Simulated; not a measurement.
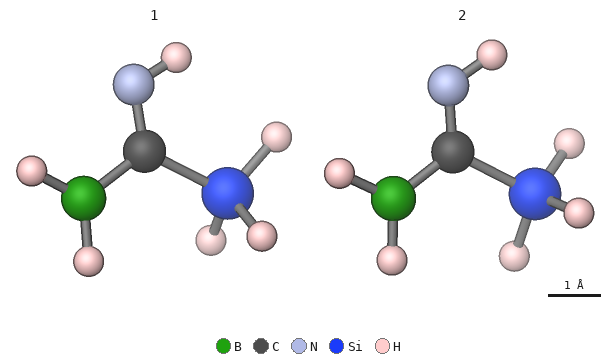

Two geometries of CH₆BNSi (coarse preliminary run), drawn at one scale. One is the start of a relaxation, the other its converged end. A ball-and-stick model, seen at a tilt.

Level of theory: RKS PBE-D4/def2-SVP. Set-up: force threshold 0.03 eV/Å; at most 200 steps.

Which geometry has the lower energy?

Structure 1 is the relaxed one. The start comes from a force field. The energy falls by 8.40 kcal/mol in 10 geometry steps. The largest force component goes from 2.3 to 0.011 eV/Å. An H atom moves most after the best rigid fit: 0.50 Å. Largest moves by element: H 0.50 Å, N 0.21 Å, B 0.15 Å, Si 0.05 Å, C 0.01 Å. Among the contacts that change: H–Si 1.393 → 1.506 Å, B–C 1.509 → 1.582 Å, H–Si 1.471 → 1.508 Å, C–Si 1.890 → 1.923 Å. Among the angles between lasting bonds that change: C–N–H 118.1° → 110.8°, H–B–H 114.8° → 120.4°, C–B–H 125.0° → 120.6°. Among other motions, groups turn about C–Si by about 30°.

The run behind this (10 atoms in its input) took 16 s (wall time) on 2 threads of Arm Neoverse V2. The command was `dft run in.yaml --threads 2 --pin off --events-out ev --progress --plain --max-ram 4352MiB`. The host was shared, and the program was a development build.
